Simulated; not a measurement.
Single-point calculation of Al3N4

The run: single-point calculation of Al3N4 (Immm, 7 atoms in the cell). Method and program: DFT PBE, scalar-relativistic, plane waves, PAW, no spin polarisation.

The structure was made by swapping elements on the sites of another compound; it need not be a known phase. It belongs to a series of runs on one base structure; here: V3B4 type (Immm, No. 71). Figures and captions count atoms from 1; the log counts them from 0 in places.

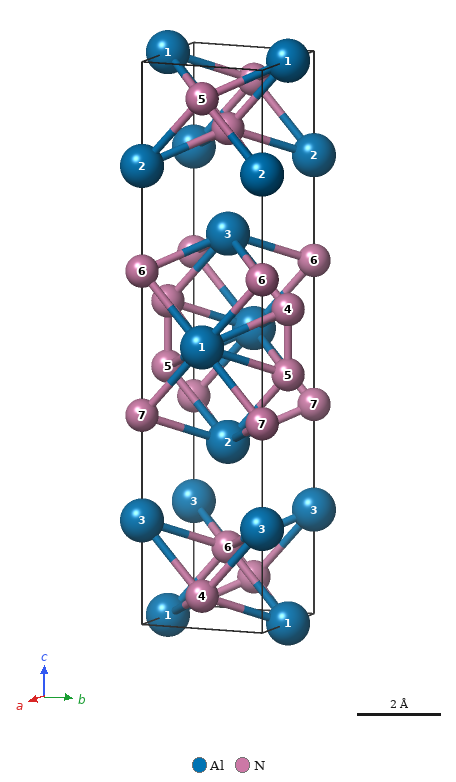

Fig. 1: The input geometry (ball-and-stick view of the cell 2 times as large as that of the calculation, set on its symmetry axes, seen slightly off an axis; atoms are numbered from 1 in the order of the input).

**Key numbers**

- outcome: converged
- space group (tolerance 0.01 Å): Immm (71)
- electrons treated: 29
- free energy: −3137.9601 eV
- Fermi energy: 10.728 eV
- gap on the k-point mesh: none (metallic)
- pressure: 10.03 GPa
- largest force (length of the vector): 3.127 eV/Å
- hardware: 1 thread of Arm Neoverse V1, 24 GiB of memory available, shared host
- wall time: 7.7 s
- peak memory: 0.38 GiB

The cell holds an odd number of electrons but the run has no spin polarisation, so it comes out as a metal.

**Input file**
```yaml
crystal:
  lattice:
    - [-1.5666189218, 1.5897037284, 6.9149488913]
    - [1.5666189218, -1.5897037284, 6.9149488913]
    - [1.5666189218, 1.5897037284, -6.9149488913]
  atoms:
    - { symbol: Al, position: [0.0, 0.5, 0.5] }
    - { symbol: Al, position: [0.815, 0.815, 0.0] }
    - { symbol: Al, position: [0.185, 0.185, 0.0] }
    - { symbol: "N", position: [0.558, 0.058, 0.5] }
    - { symbol: "N", position: [0.442, 0.942, 0.5] }
    - { symbol: "N", position: [0.628, 0.628, 0.0] }
    - { symbol: "N", position: [0.372, 0.372, 0.0] }
basis:
  ecutwfc: 420
kpoints:
  mp_grid: { grid: [8, 8, 8] }
hamiltonian:
  xc: pbe
scf:
  occupations: { method: gaussian, width: 0.1 }
  lower_state_search: "off"
output:
  forces: true
  stress: true
  eigenvalues: true
```

Run as:
```bash
dft run input.yaml --threads 1 --pin off --max-ram 2560MiB --backend cpu --events-out ev --progress --plain --runs-dir out
```

**The program's output**
```
basis.fft_grid_basis auto: the FFT boxes are laid along the combinations [[1, 0, 1], [0, 1, 1], [0, 0, 1]] of the cell's own vectors, 3.179, 3.133 and 7.266 Å long. The dense box has 24×24×50 points. Along the cell's own vectors, as sized, it would have 50×50×50, 4.34 times as many. Of the 8 symmetry operations that the crystal satisfies within crystal.symmetry.tolerance (time reversal apart; of a slab, those that keep its plane) the dense box along the cell's own vectors carries 8, and the one as laid loses 6 of those. basis.fft_grid_basis: typed keeps the cell's own vectors: state it where this run's energies or levels are differenced outside the engine with another run's, or held beside a run that keeps those vectors.
Engine: dft, aarch64-unknown-linux-gnu
Pseudopotentials: kind: paw
Pseudopotential: Al, paw, valence charge 3, recommended cutoff 420 eV (normal), Al.paw
Pseudopotential: N, paw, valence charge 5, recommended cutoff 420 eV (normal), N.paw
Functional definition: PBE
  parameter kappa = 0.804
  parameter beta = 0.06672455060314922
  exchange = pbe_x(kappa = kappa, mu = beta*pi^2/3)
  correlation = pbe_c(beta = beta)
Crystal: 7 atoms, lattice volume = 68.886 Å³
Basis set: ecut = 420 eV, 1347 PW (Γ), FFT grids on a1+a3, a2+a3, a3, exchange–correlation on 48×48×100 points (8 copies of the dense FFT grid, shifted against one another)
Bands: 22, of which v1, the nominal top of the filled ones, is band 15 counted from 1 (14 counted from 0)
Symmetry: 8 space group operations
Space group: Immm (ITA 71), of the structure as read, at distance tolerance 4.1e-5 Å
k-points: 95 of 512
Non-local potential: Al, projectors of the file, l = 0: 2, l = 1: 2, l = 2: 1
Non-local potential: N, projectors of the file, l = 0: 2, l = 1: 2, l = 2: 1
PAW form: soft (Blöchl's): semilocal exchange-correlation on the pseudo side does not see the compensation charge
PAW one-centre angular grid: Al, 110 points (default); XC on 64 Gauss nodes
PAW one-centre angular grid: N, 110 points (default); XC on 64 Gauss nodes
Initial density: superposition of atomic densities (neutral atoms: chi_scale 0, normalization atom), corrected by the library's trained network
Initial wavefunctions: pseudopotential atomic-orbital guess
Functional: x = pbe(κ = 0.804, μ = 0.2195149727645171), c = pbe(β = 0.06672455060314922)
SCF iter   1: F=—  HF=-3137.974165 eV  |F-HF|=—  |Δ(HF+E_count)|=         —  Δρ=1.08e-2  dr2=9.73e-2  ethr=1.77e-3  ⟨swp⟩=5.7  Hψ=10364  notcnv=0
preconditioner: auto → Kerker (q_TF=auto, 2.362 Å⁻¹)  [metal: Δε(μ)=0.018 eV  Ē_g=10.991 eV  σ=0.100 eV  W_gap=0.10  n_scr=12 (ndim 8)  ℏωp=24.1 eV  f_vac=0.000  D(μ)=3.35/eV (n_scr^D=34)]
SCF iter   2: F=—  HF=-3137.965030 eV  |F-HF|=—  |Δ(HF+E_count)|=   9.13e-3  Δρ=5.68e-3  dr2=3.17e-2  ethr=3.36e-4  ⟨swp⟩=1.0  Hψ=2850  notcnv=0  defer=1
SCF iter   3: F=—  HF=-3137.960408 eV  |F-HF|=—  |Δ(HF+E_count)|=   4.62e-3  Δρ=9.47e-4  dr2=1.54e-3  ethr=1.09e-4  ⟨swp⟩=1.1  Hψ=1968  notcnv=0  defer=1
SCF iter   4: F=—  HF=-3137.960131 eV  |F-HF|=—  |Δ(HF+E_count)|=   2.78e-4  Δρ=1.94e-4  dr2=1.86e-5  ethr=5.32e-6  ⟨swp⟩=2.3  Hψ=2592  notcnv=0  defer=1
SCF iter   5: F=—  HF=-3137.960134 eV  |F-HF|=—  |Δ(HF+E_count)|=   3.06e-6  Δρ=3.88e-5  dr2=8.97e-7  ethr=6.41e-8  ⟨swp⟩=2.4  Hψ=3182  notcnv=0  defer=1
SCF iter   6: F=-3137.960134 eV  HF=-3137.960134 eV  |F-HF|=1.51e-8  |Δ(HF+E_count)|=   1.52e-7  Δρ=6.58e-6  dr2=3.23e-8  ethr=3.45e-10  ⟨swp⟩=8.1  Hψ=10235  notcnv=0
SCF 1 converged in 6 iterations: F = -3137.960134 eV  dr2 = 3.23e-8
  greatest PAW one-centre occupation: 0.853 electrons in one spin orbital (limit 2), on the N atom at site 4 (counted from 0), in its partial waves of l = 0
SCF converged after 6 iterations
Free energy (F): -3137.960134 eV
Harris-Foulkes:  -3137.960134 eV  (|F-HF|=1.51e-8)
Internal energy: -3137.943152 eV  (E = F + TS)
E sigma→0 (E₀):  -3137.951643 eV
Entropy (-TS):   -0.016982 eV (-2.426 meV/atom)
Fermi energy:    10.728127 eV
--- Per-component energies (eV) ---
  E_band       = 78.471372
  E_kinetic    = 582.017234
  E_local      = -992.511907  (includes V_loc(G=0)·N_el)
  E_nonlocal   = 217.265136
  E_hartree    = 373.023847
  E_xc         = -360.350788
  E_vxc        = -393.771457  (∫ρ·V_xc dr)
  E_paw        = -1904.632597  (= ΣΔE_a)
  E_vpaw       = -80.579450  (= ΣTr[D̂ρ^β])
  E_aug_tail   = 0.000306  (compensation charges beyond the density's cutoff)
  E_ewald      = -1052.754383
  E_smearing   = -0.016982  (= −TS)
  E_closure    = 0.000000  (closes the sum)
  Σ components = -3137.960134   (vs F -3137.960134, Δ=0.00e0)
--- Forces (eV/Å), atoms counted from 1 ---
  atom   1  Al     0.00000000     0.00000000    -0.00000000
  atom   2  Al     0.00000000     0.00000000     0.33297095
  atom   3  Al     0.00000000    -0.00000000    -0.33297095
  atom   4  N      0.00000000    -0.00000000    -2.03257904
  atom   5  N      0.00000000     0.00000000     2.03257904
  atom   6  N      0.00000000     0.00000000     3.12723013
  atom   7  N      0.00000000    -0.00000000    -3.12723013
  max |Σ_I F_I| component: 4.44e-16 eV/Å
--- Stress (GPa, compression-positive) ---
       36.449568      -0.000000       0.000000
       -0.000000     -21.434377      -0.000000
        0.000000      -0.000000      15.080770
  P = ⅓ Tr σ = 10.0320 GPa (100.320 kbar)
--- Band table (eV; the first three rows and the last of 95) ---
  k-point 0: bands = ["-10.1837", "-7.5682", "-4.4564", "0.5003", "2.6280", "2.8908", "4.0270", "4.4338", "5.5894", "5.7935", "7.1506", "7.6253", "9.0331", "10.4347", "10.6083", "10.7625", "10.8513", "12.7116", "12.9655", "15.0937", "16.2984", "16.8528"]
  k-point 1: bands = ["-9.9376", "-7.3001", "-4.4064", "-0.0347", "1.5777", "3.0361", "3.3790", "4.2135", "4.9716", "6.3303", "8.1464", "8.2357", "8.7376", "10.2408", "10.6349", "10.8400", "11.7905", "12.1227", "14.2649", "14.7825", "15.1651", "15.7565"]
  k-point 2: bands = ["-9.2821", "-6.5480", "-4.4682", "-1.2965", "0.8356", "1.9733", "3.5579", "3.9233", "4.4366", "6.0810", "7.4808", "8.1650", "8.8712", "10.2280", "11.3757", "11.9941", "12.2603", "12.5383", "14.1676", "14.2616", "15.0991", "15.6995"]
  k-point 94: bands = ["-10.1524", "-7.7307", "-4.0151", "-0.4873", "2.8633", "3.9921", "4.0017", "4.5028", "5.2869", "5.9244", "6.0078", "8.3311", "8.7480", "10.1708", "10.1966", "11.0608", "11.8691", "13.4427", "13.4982", "13.5982", "15.8899", "16.1729"]
```

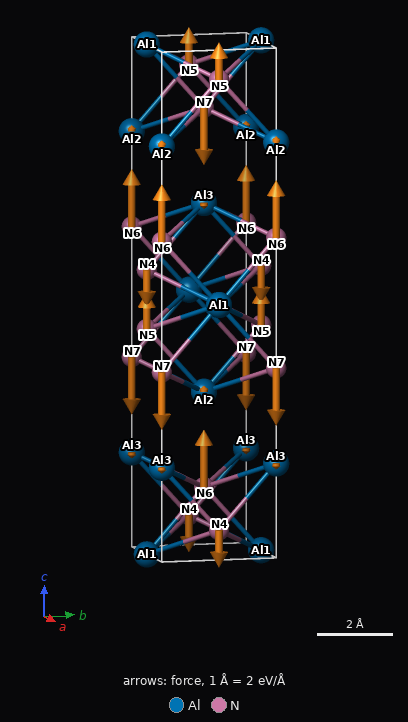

Fig. 2: Forces on the atoms as orange arrows (ball-and-stick view of the cell 2 times as large as that of the calculation, set on its symmetry axes, seen slightly off an axis; atoms are numbered from 1 in the order of the input). The largest act on N6, N7 (3.13 eV/Å); N4, N5 (2.03 eV/Å). The geometry is not a stationary point of this energy.
